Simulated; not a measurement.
# Work function of Nb₂CS₂ MXene monolayer

Nb₂CS₂ MXene monolayer between vacuum on both sides (PBE-D3(BJ), 18 × 18 k-points in the plane). The curve is the electrostatic potential energy of an electron, averaged over planes parallel to the surface; zero is the Fermi level.

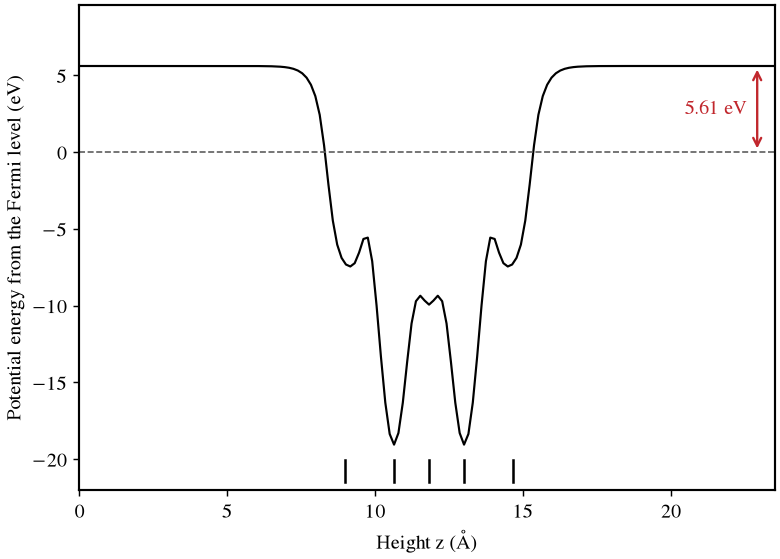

Away from the layers the potential is flat, and its height above the Fermi level is the work function: 5.61 eV on both faces. The ticks at the foot mark the five atomic layers, 5.7 Å from the first to the last. Near the atoms the curve depends on how their cores are smoothed; only its flat parts count here. The sheet is a model: the run doesn't tell whether it can be made.

Unless a measurement is named, the values are calculated.

The run (SCF, bands and DOS, PBE-D3(BJ), Nb2CS2, 5 atoms, k-mesh 18×18×1, cutoff 420 eV) took 37 s on 2 threads of Arm Neoverse V1, shared host.
